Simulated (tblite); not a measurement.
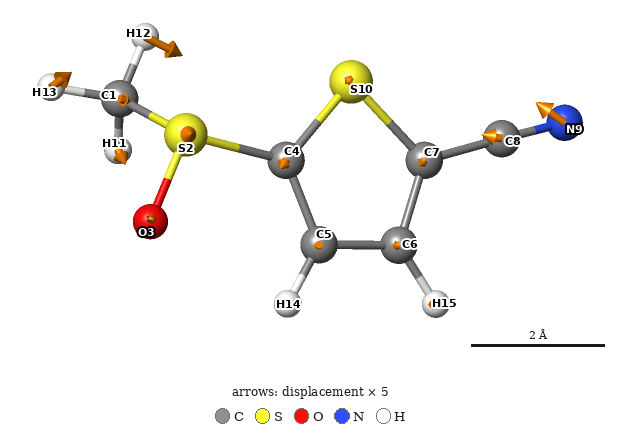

This is a relaxation of C$_{6}$H$_{5}$NOS$_{2}$. The starting structure is drawn; orange arrows show the displacements, 5 times their true length. The two geometries are superimposed by the best rigid fit.

A ball-and-stick model, seen at a tilt.

Method: GFN2-xTB geometry optimisation, gas phase (tblite 0.8.0). 

> Describe the change and its energy.

H12 moves most after the best rigid fit: 0.14 Å. By element the largest moves are H 0.14 Å, N 0.11 Å, C 0.07 Å, S 0.06 Å, O 0.03 Å. Near-neighbour distances that change, for instance: C1–S2 1.797 → 1.852 Å, S2–O3 1.493 → 1.457 Å, C4–S10 1.693 → 1.725 Å, C1–H13 1.110 → 1.085 Å. Among the angles between lasting bonds that change: C1–S2–C4 97.2° → 93.8°, C8–C7–S10 123.1° → 120.8°, S2–C4–C5 123.4° → 125.7°. The energy falls by 3.99 kcal/mol in 51 geometry steps. Cost: 1.3 s on 1 thread of Intel(R) Xeon(R) Processor @ 2.50GHz, with other jobs on the host.
